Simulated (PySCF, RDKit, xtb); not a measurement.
# LiBHO−: from the formula to a structure, part 2 of 3

Task: start from the formula LiBHO− (charge -1), draw up candidate structures, narrow them down in stages, and characterise the one that lies lowest at 298.15 K.

xtb, the unnamed code and PySCF; isolated molecules. The steps go on from the part before.

### 5 Third filter: density-functional geometries

3 candidates are relaxed at PBE0-D4/def2-SVPD (chosen among the lowest in one piece). The first, c088:

File job.py:

```python
from pyscf import gto, dft
from pyscf.geomopt.geometric_solver import kernel as optimise

mol = gto.M(
    atom=[
    ('B', (0.595948, 0.450961, 0.978470)),
    ('Li', (-0.646973, -0.672467, -0.352401)),
    ('O', (1.111081, 1.191991, 1.797384)),
    ('H', (-0.358546, -1.820825, -1.403682)),
],
    max_memory=3720,
    verbose=3,
    basis='def2-svpd',
    charge=-1,
)

calc0 = dft.RKS(mol, xc='pbe0')
calc0 = calc0.density_fit(auxbasis='def2-universal-jkfit')
calc0.grids.level = 3
calc0.max_cycle = 100
calc0.conv_tol = 1e-09
calc0.disp = 'd4'
converged, mol_eq = optimise(calc0, maxsteps=120, convergence_set='GAU')
print('converged:', converged)
print(mol_eq.tostring())

calc0.reset(mol_eq)
mol = mol_eq
calc0.kernel()
if not calc0.converged:
    calc0 = calc0.newton().run(calc0.mo_coeff, calc0.mo_occ)
energy = calc0.e_tot
print('E = %.10f Eh' % energy)
```

On the command line:

```console
$ OMP_NUM_THREADS=2 python job.py
```

What it wrote:

```text
#|     Arguments passed to driver run_optimizer():      |#
convergence_set           GAU
maxiter                   120
----------------------------------------------------------
Custom engine selected.
Bonds will be generated from interatomic distances less than 1.20 times sum of covalent radii
12 internal coordinates being used (instead of 12 Cartesians)
Internal coordinate system (atoms numbered from 1):
Distance 1-2
Distance 1-3
Distance 2-4
Angle 1-2-4
LinearAngleX 2-1-3
LinearAngleY 2-1-3
Translation-X 1-4
Translation-Y 1-4
Translation-Z 1-4
Rotation-A 1-4
Rotation-B 1-4
Rotation-C 1-4
> ===== Optimization Info: ====
> Job type: Energy minimization
> Maximum number of optimization cycles: 120
> Initial / maximum trust radius (Angstrom): 0.100 / 0.300
> Convergence Criteria:
> Will converge when all 5 criteria are reached:
>  |Delta-E| < 1.00e-06
>  RMS-Grad  < 3.00e-04
>  Max-Grad  < 4.50e-04
>  RMS-Disp  < 1.20e-03
>  Max-Disp  < 1.80e-03
> === End Optimization Info ===

Geometry optimization cycle 1
Cartesian coordinates (Angstrom)
 Atom        New coordinates             dX        dY        dZ
   B   0.595948   0.450961   0.978470    0.000000  0.000000  0.000000
  Li  -0.646973  -0.672467  -0.352401    0.000000  0.000000  0.000000
   O   1.111081   1.191991   1.797384    0.000000  0.000000  0.000000
   H  -0.358546  -1.820825  -1.403682    0.000000  0.000000  0.000000

WARN: Mole.unit (angstrom) is changed to Bohr

converged SCF energy = -108.035231336748
--------------- DFRKS_Scanner gradients ---------------
         x                y                z
0 B     0.0096250144    -0.0030093568    -0.0009426525
1 Li    -0.0053185999     0.0004205998    -0.0006375035
2 O    -0.0097599252    -0.0074525531    -0.0090804850
3 H     0.0055229250     0.0099623246     0.0107081658
----------------------------------------------
cycle 1: E = -108.035231337  dE = -108.035  norm(grad) = 0.0246804
Step    0 : Gradient = 1.234e-02/1.563e-02 (rms/max) Energy = -108.0352313367
Hessian Eigenvalues: 5.00000e-02 5.00000e-02 5.00000e-02 ... 2.50000e-01 2.50000e-01 9.59839e-01

Geometry optimization cycle 2
Cartesian coordinates (Angstrom)
 Atom        New coordinates             dX        dY        dZ
   B   0.614863   0.504060   1.032484    0.018915  0.053099  0.054014
  Li  -0.593095  -0.705910  -0.374458    0.053878 -0.033443 -0.022057
   O   1.123782   1.254784   1.858365    0.012701  0.062793  0.060981
   H  -0.446234  -1.900779  -1.498122   -0.087688 -0.079954 -0.094440
converged SCF energy = -108.040949964163
--------------- DFRKS_Scanner gradients ---------------
         x                y                z
0 B     0.0057707450    -0.0062355079    -0.0048367041
1 Li    -0.0082932619     0.0017131017     0.0000126550
2 O    -0.0031065816     0.0004919123    -0.0000732885
3 H     0.0056810767     0.0039787427     0.0049654995
----------------------------------------------
cycle 2: E = -108.040949964  dE = -0.00571863  norm(grad) = 0.0158098
Step    1 : Displace = 1.018e-01/1.518e-01 (rms/max) Trust = 1.000e-01 (=) Grad = 7.905e-03/9.776e-03 (rms/max) E (change) = -108.0409499642 (-5.719e-03) Quality = 1.409
Hessian Eigenvalues: 4.74348e-02 5.00000e-02 5.00000e-02 ... 2.44673e-01 2.50002e-01 9.93464e-01

Geometry optimization cycle 3
Cartesian coordinates (Angstrom)
 Atom        New coordinates             dX        dY        dZ
   B   0.629194   0.567655   1.094276    0.014331  0.063594  0.061792
  Li  -0.453650  -0.765213  -0.404849    0.139444 -0.059302 -0.030392
   O   1.117101   1.331047   1.925990   -0.006682  0.076263  0.067625
   H  -0.596726  -1.977976  -1.601723   -0.150493 -0.077197 -0.103601
converged SCF energy = -108.045891517666
--------------- DFRKS_Scanner gradients ---------------
         x                y                z
0 B     0.0027804161    -0.0052011286    -0.0044475677
1 Li    -0.0067954828     0.0022699666     0.0008339636
2 O     0.0005099091     0.0036911653     0.0037322181
3 H     0.0035739069    -0.0007893646    -0.0000520650
----------------------------------------------
cycle 3: E = -108.045891518  dE = -0.00494155  norm(grad) = 0.0121574
Step    2 : Displace = 1.429e-01/1.983e-01 (rms/max) Trust = 1.414e-01 (+) Grad = 6.079e-03/7.387e-03 (rms/max) E (change) = -108.0458915177 (-4.942e-03) Quality = 1.184
Hessian Eigenvalues: 3.49089e-02 5.00000e-02 5.00000e-02 ... 2.43595e-01 2.50000e-01 1.00348e+00

Geometry optimization cycle 4
Cartesian coordinates (Angstrom)
 Atom        New coordinates             dX        dY        dZ
   B   0.629603   0.608697   1.130097    0.000409  0.041043  0.035821
  Li  -0.277557  -0.834887  -0.437859    0.176093 -0.069674 -0.033010
   O   1.086898   1.385145   1.965235   -0.030202  0.054098  0.039245
   H  -0.749986  -1.999588  -1.650786   -0.153260 -0.021612 -0.049063
converged SCF energy = -108.048050224502
--------------- DFRKS_Scanner gradients ---------------
         x                y                z
0 B     0.0010742910    -0.0012341762    -0.0008979472
1 Li    -0.0021522331     0.0013010282     0.0008037030
2 O     0.0009707472     0.0024298565     0.0025961871
3 H     0.0001944388    -0.0024723621    -0.0023305421
----------------------------------------------
cycle 4: E = -108.048050225  dE = -0.00215871  norm(grad) = 0.00596849
Step    3 : Displace = 1.338e-01/1.939e-01 (rms/max) Trust = 2.000e-01 (+) Grad = 2.984e-03/3.686e-03 (rms/max) E (change) = -108.0480502245 (-2.159e-03) Quality = 1.198
Updating Hessian using 2 steps from history
Hessian Eigenvalues: 2.98619e-02 5.00000e-02 5.00000e-02 ... 2.43427e-01 2.50001e-01 9.66031e-01

Geometry optimization cycle 5
Cartesian coordinates (Angstrom)
 Atom        New coordinates             dX        dY        dZ
   B   0.621766   0.607731   1.123656   -0.007836 -0.000966 -0.006442
  Li  -0.216031  -0.855891  -0.446640    0.061526 -0.021005 -0.008780
   O   1.067296   1.388277   1.958485   -0.019603  0.003132 -0.006751
   H  -0.789901  -1.981175  -1.639172   -0.039915  0.018414  0.011614
converged SCF energy = -108.048391230298
--------------- DFRKS_Scanner gradients ---------------
         x                y                z
0 B     0.0007680008     0.0006879496     0.0008905048
1 Li    -0.0003629138     0.0006600666     0.0005376531
2 O     0.0001798067     0.0004234629     0.0005096971
3 H    -0.0005344041    -0.0017211266    -0.0017524810
----------------------------------------------
cycle 5: E = -108.04839123  dE = -0.000341006  norm(grad) = 0.0030827
Step    4 : Displace = 4.141e-02/6.690e-02 (rms/max) Trust = 2.828e-01 (+) Grad = 1.541e-03/2.514e-03 (rms/max) E (change) = -108.0483912303 (-3.410e-04) Quality = 1.366
Hessian Eigenvalues: 2.91571e-02 4.99966e-02 5.00000e-02 ... 2.43588e-01 2.50000e-01 9.68726e-01

Geometry optimization cycle 6
Cartesian coordinates (Angstrom)
 Atom        New coordinates             dX        dY        dZ
   B   0.613325   0.598209   1.107278   -0.008441 -0.009523 -0.016378
  Li  -0.192412  -0.862419  -0.448578    0.023619 -0.006528 -0.001938
   O   1.055515   1.380552   1.940945   -0.011781 -0.007725 -0.017540
   H  -0.798313  -1.960740  -1.618659   -0.008412  0.020435  0.020513
converged SCF energy = -108.048523550143
--------------- DFRKS_Scanner gradients ---------------
         x                y                z
0 B     0.0002949949     0.0008215271     0.0009042854
1 Li     0.0002087334     0.0002529300     0.0002729986
2 O    -0.0001954631    -0.0005230056    -0.0004656504
3 H    -0.0002772045    -0.0004886596    -0.0005245200
----------------------------------------------
cycle 6: E = -108.04852355  dE = -0.00013232  norm(grad) = 0.00169737
Step    5 : Displace = 2.420e-02/3.216e-02 (rms/max) Trust = 3.000e-01 (+) Grad = 8.487e-04/1.257e-03 (rms/max) E (change) = -108.0485235501 (-1.323e-04) Quality = 1.129
Hessian Eigenvalues: 3.14655e-02 4.06506e-02 4.99997e-02 ... 2.43198e-01 2.49978e-01 9.77778e-01

Geometry optimization cycle 7
Cartesian coordinates (Angstrom)
 Atom        New coordinates             dX        dY        dZ
   B   0.611361   0.594043   1.098931   -0.001965 -0.004166 -0.008347
  Li  -0.192942  -0.863133  -0.449638   -0.000530 -0.000714 -0.001060
   O   1.053856   1.377451   1.931935   -0.001659 -0.003101 -0.009010
   H  -0.796532  -1.956557  -1.612314    0.001781  0.004183  0.006345
converged SCF energy = -108.048531942827
--------------- DFRKS_Scanner gradients ---------------
         x                y                z
0 B    -0.0000593223     0.0001735815     0.0002083801
1 Li     0.0001270911     0.0001099887     0.0001261672
2 O    -0.0000210831    -0.0002049918    -0.0001270751
3 H    -0.0000139166    -0.0000115601    -0.0000185889
----------------------------------------------
cycle 7: E = -108.048531943  dE = -8.39268e-06  norm(grad) = 0.000424885
Step    6 : Displace = 6.802e-03/1.051e-02 (rms/max) Trust = 3.000e-01 (=) Grad = 2.124e-04/2.776e-04 (rms/max) E (change) = -108.0485319428 (-8.393e-06) Quality = 0.754
Hessian Eigenvalues: 2.41156e-02 3.96555e-02 5.00000e-02 ... 2.42790e-01 2.50432e-01 9.63219e-01

Geometry optimization cycle 8
Cartesian coordinates (Angstrom)
 Atom        New coordinates             dX        dY        dZ
   B   0.611653   0.592524   1.094412    0.000292 -0.001518 -0.004519
  Li  -0.200230  -0.861680  -0.451219   -0.007288  0.001453 -0.001581
   O   1.055413   1.376359   1.926670    0.001557 -0.001092 -0.005265
   H  -0.792817  -1.959277  -1.611609    0.003715 -0.002720  0.000705
converged SCF energy = -108.048530180909
--------------- DFRKS_Scanner gradients ---------------
         x                y                z
0 B    -0.0000793889    -0.0001588970    -0.0000890180
1 Li    -0.0000899526     0.0001010126     0.0000444424
2 O     0.0000598865     0.0000317953     0.0001052510
3 H     0.0001500721     0.0000940859     0.0001297276
----------------------------------------------
cycle 8: E = -108.048530181  dE = 1.76192e-06  norm(grad) = 0.000351601
Step    7 : Displace = 4.624e-03/7.117e-03 (rms/max) Trust = 3.000e-01 (=) Grad = 1.758e-04/2.196e-04 (rms/max) E (change) = -108.0485301809 (+1.762e-06) Quality = -0.613
Hessian Eigenvalues: 2.49868e-02 4.82183e-02 4.99681e-02 ... 2.39876e-01 2.51287e-01 9.64920e-01

Geometry optimization cycle 9
Cartesian coordinates (Angstrom)
 Atom        New coordinates             dX        dY        dZ
   B   0.612093   0.592873   1.092513    0.000440  0.000349 -0.001899
  Li  -0.199014  -0.863752  -0.453433    0.001216 -0.002072 -0.002215
   O   1.055190   1.377539   1.924377   -0.000223  0.001180 -0.002293
   H  -0.795837  -1.961442  -1.612883   -0.003019 -0.002165 -0.001273
converged SCF energy = -108.048531766187
--------------- DFRKS_Scanner gradients ---------------
         x                y                z
0 B    -0.0000845512    -0.0001123769    -0.0000427959
1 Li    -0.0000523593     0.0000736071     0.0000206882
2 O     0.0000780492     0.0000584317     0.0001315114
3 H     0.0000975669     0.0000511753     0.0000808799
----------------------------------------------
cycle 9: E = -108.048531766  dE = -1.58528e-06  norm(grad) = 0.000275095
Step    8 : Displace = 1.747e-03/2.246e-03 (rms/max) Trust = 2.312e-03 (-) Grad = 1.375e-04/1.637e-04 (rms/max) E (change) = -108.0485317662 (-1.585e-06) Quality = 1.219
Hessian Eigenvalues: 8.45910e-03 4.82186e-02 4.98115e-02 ... 2.34200e-01 2.50487e-01 9.65579e-01

Geometry optimization cycle 10
Cartesian coordinates (Angstrom)
 Atom        New coordinates             dX        dY        dZ
   B   0.613066   0.592638   1.085572    0.000973 -0.000235 -0.006941
  Li  -0.196792  -0.868911  -0.459109    0.002222 -0.005159 -0.005676
   O   1.054335   1.379619   1.916198   -0.000855  0.002080 -0.008179
   H  -0.802781  -1.966479  -1.615072   -0.006945 -0.005037 -0.002189
converged SCF energy = -108.048532978461
--------------- DFRKS_Scanner gradients ---------------
         x                y                z
0 B    -0.0000765172    -0.0000068055     0.0000619693
1 Li     0.0000197136     0.0000111099    -0.0000330167
2 O     0.0000705470     0.0000518982     0.0001181155
3 H     0.0000206881     0.0000226750     0.0000430460
----------------------------------------------
cycle 10: E = -108.048532978  dE = -1.21227e-06  norm(grad) = 0.000189104
Step    9 : Displace = 3.297e-03/4.619e-03 (rms/max) Trust = 3.270e-03 (+) Grad = 9.455e-05/1.470e-04 (rms/max) E (change) = -108.0485329785 (-1.212e-06) Quality = 0.342
Hessian Eigenvalues: 4.34775e-03 4.81258e-02 4.99875e-02 ... 2.29786e-01 2.50240e-01 9.60460e-01

Geometry optimization cycle 11
Cartesian coordinates (Angstrom)
 Atom        New coordinates             dX        dY        dZ
   B   0.615127   0.590491   1.058755    0.002061 -0.002147 -0.026817
  Li  -0.203222  -0.881905  -0.476579   -0.006429 -0.012994 -0.017470
   O   1.055887   1.383563   1.883903    0.001552  0.003944 -0.032295
   H  -0.816417  -1.986819  -1.622965   -0.013635 -0.020340 -0.007893
converged SCF energy = -108.048532788849
--------------- DFRKS_Scanner gradients ---------------
         x                y                z
0 B     0.0000454519     0.0000839934     0.0001695354
1 Li    -0.0000504468    -0.0000753154    -0.0001440850
2 O     0.0000583559     0.0001287881     0.0001709062
3 H    -0.0000133565    -0.0000349025    -0.0000073016
----------------------------------------------
cycle 11: E = -108.048532789  dE = 1.89612e-07  norm(grad) = 0.00034277
Step   10 : Displace = 2.631e-03/3.203e-03 (rms/max) Trust = 3.270e-03 (=) Grad = 1.714e-04/2.218e-04 (rms/max) E (change) = -108.0485327888 (+1.896e-07) Quality = -0.298
Poor-quality step dominated by net translation/rotation detected; will project out net forces and torques past this point.
Hessian Eigenvalues: 8.93013e-05 4.78521e-02 4.98303e-02 ... 2.24240e-01 3.87011e-01 9.62310e-01

Geometry optimization cycle 12
Cartesian coordinates (Angstrom)
 Atom        New coordinates             dX        dY        dZ
   B   0.616244   0.588491   1.039334    0.001117 -0.002000 -0.019421
  Li  -0.208286  -0.890514  -0.488704   -0.005065 -0.008610 -0.012125
   O   1.057086   1.385581   1.860515    0.001200  0.002018 -0.023388
   H  -0.825355  -2.001044  -1.628105   -0.008938 -0.014225 -0.005140
converged SCF energy = -108.04853196049
--------------- DFRKS_Scanner gradients ---------------
         x                y                z
0 B     0.0001471333     0.0001607717     0.0002617277
1 Li    -0.0000982639    -0.0001011651    -0.0001938812
2 O     0.0000176065     0.0001236391     0.0001439043
3 H    -0.0000216233    -0.0000652483    -0.0000261695
----------------------------------------------
cycle 12: E = -108.04853196  dE = 8.28359e-07  norm(grad) = 0.000463888
Step   11 : Displace = 1.317e-03/1.639e-03 (rms/max) Trust = 1.315e-03 (-) Grad = 2.242e-04/2.929e-04 (rms/max) E (change) = -108.0485319605 (+8.284e-07) Quality = -0.125
Hessian Eigenvalues: 1.98781e-03 3.54630e-02 4.97099e-02 ... 2.23493e-01 2.84432e-01 9.60516e-01

Geometry optimization cycle 13
Cartesian coordinates (Angstrom)
 Atom        New coordinates             dX        dY        dZ
   B   0.615990   0.588283   1.038867   -0.000254 -0.000209 -0.000467
  Li  -0.208016  -0.890317  -0.488278    0.000270  0.000198  0.000426
   O   1.056969   1.385269   1.860003   -0.000117 -0.000312 -0.000511
   H  -0.825223  -2.000542  -1.627391    0.000132  0.000501  0.000714
converged SCF energy = -108.048532543685
--------------- DFRKS_Scanner gradients ---------------
         x                y                z
0 B     0.0001443542     0.0001709548     0.0002652543
1 Li    -0.0000803856    -0.0000821728    -0.0001685162
2 O    -0.0000065355     0.0000724095     0.0000945255
3 H    -0.0000122956    -0.0000430214    -0.0000055305
----------------------------------------------
cycle 13: E = -108.048532544  dE = -5.83195e-07  norm(grad) = 0.000422243
Step   12 : Displace = 6.420e-04/7.927e-04 (rms/max) Trust = 6.577e-04 (-) Grad = 2.025e-04/2.926e-04 (rms/max) E (change) = -108.0485325437 (-5.832e-07) Quality = 0.823
Hessian Eigenvalues: 1.98781e-03 3.54630e-02 4.97099e-02 ... 2.23493e-01 2.84432e-01 9.60516e-01
Converged! =D

converged: True
B           0.61598990        0.58828272        1.03886712
Li         -0.20801583       -0.89031661       -0.48827818
O           1.05696929        1.38526856        1.86000324
H          -0.82522294       -2.00054248       -1.62739079
converged SCF energy = -108.048532543692
E = -108.0485325437 Eh
```

Run time: 16 s. Hardware: 2 threads of Arm Neoverse V1, shared host; peak memory 0.52 GiB.

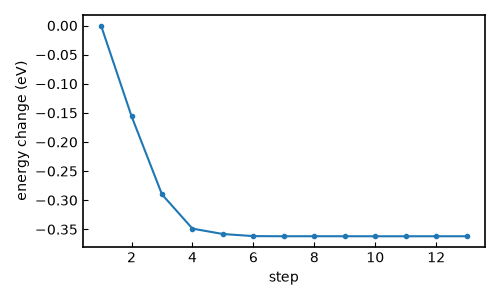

Energy along the run, all evaluated steps.

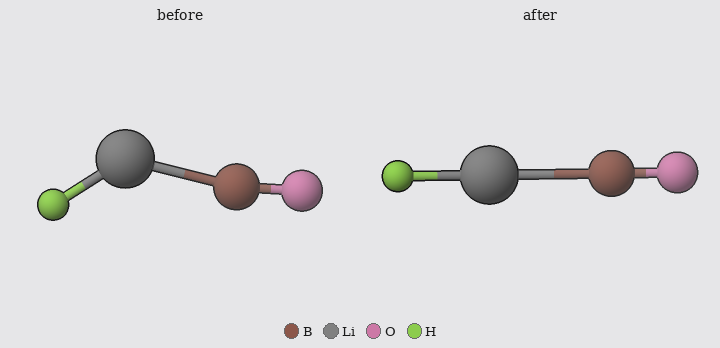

Before and after, at one scale.

After the run. Bond lengths: B1–Li2 2.280 Å, B1–O3 1.226 Å, Li2–H4 1.706 Å. Angles: Li2–B1–O3 179.9°, B1–Li2–H4 179.8°.

### 6 After refinement

```tsv
label	spin	r2SCAN-D4/def2-SVPD (kcal/mol)	PBE0-D4/def2-SVPD, relaxed (kcal/mol)	time	note
c355	singlet	4.3	0.0	22 s	rearranged to [LiH][O][B] ‡
c568	singlet	5.6	0.0	25 s	same minimum as c355
c088	singlet	0.0	2.5	16 s
```

‡ marks the bonded skeleton alone, with all bonds drawn single: no Lewis structure was assigned that passes a check against the bond lengths.

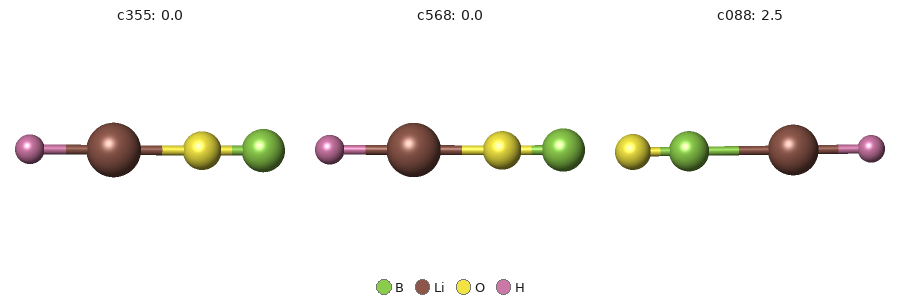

The relaxed structures, with energies at PBE0-D4/def2-SVPD in kcal/mol.

### 7 Vibrations and thermal terms

The lowest few go on as finalists. In this search the thermal terms come from GFN2-xTB at its own nearest minimum. The first, c355:

File start.xyz:

```xyz
4
c355
B     -0.933645     2.186858    -0.590555
Li     0.767771     0.349909     1.136490
O     -0.234968     1.432055     0.110067
H      1.727503    -0.671025     2.107132
```

On the command line:

```console
$ xtb start.xyz --gfn 2 --ohess tight --chrg -1
```

What it wrote, shortened:

```text
[...]
         ::                     SUMMARY                     ::
         :::::::::::::::::::::::::::::::::::::::::::::::::::::
         :: total energy              -6.277279099931 Eh    ::
         :: gradient norm              0.000199240325 Eh/a0 ::
         :: HOMO-LUMO gap              4.084419660051 eV    ::
         ::.................................................::
         :: SCC energy                -6.325780116300 Eh    ::
         :: -> isotropic ES            0.195349403996 Eh    ::
         :: -> anisotropic ES          0.008443221386 Eh    ::
         :: -> anisotropic XC         -0.002790609336 Eh    ::
         :: -> dispersion             -0.003218222298 Eh    ::
         :: repulsion energy           0.048501016369 Eh    ::
         :: add. restraining           0.000000000000 Eh    ::
         :: total charge              -1.000000000000 e     ::
         :::::::::::::::::::::::::::::::::::::::::::::::::::::
[...]
          | TOTAL ENERGY               -6.277279099931 Eh   |
          | TOTAL ENTHALPY             -6.263500713644 Eh   |
          | TOTAL FREE ENERGY          -6.290638842828 Eh   |
          | GRADIENT NORM               0.000199250900 Eh/α |
[...]
```

### 8 Zero-point energy and free-energy terms

As xtb prints them, at 298.15 K, with its own treatment of low modes:

```tsv
label	SMILES	spin	lowest mode (cm⁻¹)	zero-point (kcal/mol)	G − E (kcal/mol)
c355	[LiH][O][B] ‡	singlet	182i	5.2	-8.4
c088	[LiH][B][O] ‡	singlet	114	5.5	-10.2
```

‡ marks the bonded skeleton alone, with all bonds drawn single: no Lewis structure was assigned that passes a check against the bond lengths.

c355 keeps an imaginary mode, so the thermal terms were not taken at a true minimum.

### 9 Energies at the top level

Single points at CCSD(T)/def2-TZVPPD on the refined geometries decide the order.

c355, CCSD(T)/def2-TZVPPD:

File input.xyz:

```xyz
4

B     -0.933645     2.186858    -0.590555
Li     0.767771     0.349909     1.136490
O     -0.234968     1.432055     0.110067
H      1.727503    -0.671025     2.107132
```

File job.py:

```python
from pyscf import gto, scf, cc

mol = gto.M(
    atom='input.xyz',
    charge=-1,
    verbose=3,
    max_memory=3720,
    basis='def2-tzvppd',
)

mf = scf.RHF(mol)
mf.max_cycle = 100
mf.conv_tol = 1e-09
mf.kernel()
if not mf.converged:
    mf = mf.newton().run(mf.mo_coeff, mf.mo_occ)

mycc = cc.CCSD(mf, frozen=2)
mycc.kernel()
e_t = mycc.ccsd_t()
etot = mycc.e_tot + e_t
print('Final energy', etot)
```

On the command line:

```console
$ OMP_NUM_THREADS=2 python job.py
```

What it wrote:

```text
converged SCF energy = -107.682761032444
E(CCSD) = -108.0861062267188  E_corr = -0.4033451942746282
CCSD(T) correction = -0.0152147704273323
Final energy -108.10132099714609
```

Wall time 30 s (2 threads of Arm Neoverse V1, shared host); peak memory 0.99 GiB.

### 10 c088 at CCSD(T)/def2-TZVPPD

File run.py:

```python
from pyscf import gto, scf, cc

mol = gto.M(
    atom='B 0.615990 0.588283 1.038867; Li -0.208016 -0.890317 -0.488278; O 1.056969 1.385269 1.860003; H -0.825223 -2.000542 -1.627391',
    basis='def2-tzvppd',
    charge=-1,
    max_memory=3720,
    verbose=3,
)

mf = scf.RHF(mol)
mf.max_cycle = 100
mf.conv_tol = 1e-09
mf.kernel()
if not mf.converged:
    mf = mf.newton().run(mf.mo_coeff, mf.mo_occ)

mycc = cc.CCSD(mf, frozen=2)
mycc.kernel()
e_t = mycc.ccsd_t()
energy = mycc.e_tot + e_t
print('Final energy', energy)
```

On the command line:

```console
$ OMP_NUM_THREADS=2 python run.py
```

What it wrote:

```text
converged SCF energy = -107.67307595969
E(CCSD) = -108.080158543051  E_corr = -0.4070825833604926
CCSD(T) correction = -0.0161785644903768
Final energy -108.09633710754134
```

Run time: 30 s. Hardware: 2 threads of Arm Neoverse V1, shared host; peak memory 0.99 GiB.

(Continued in part 3 of 3.)
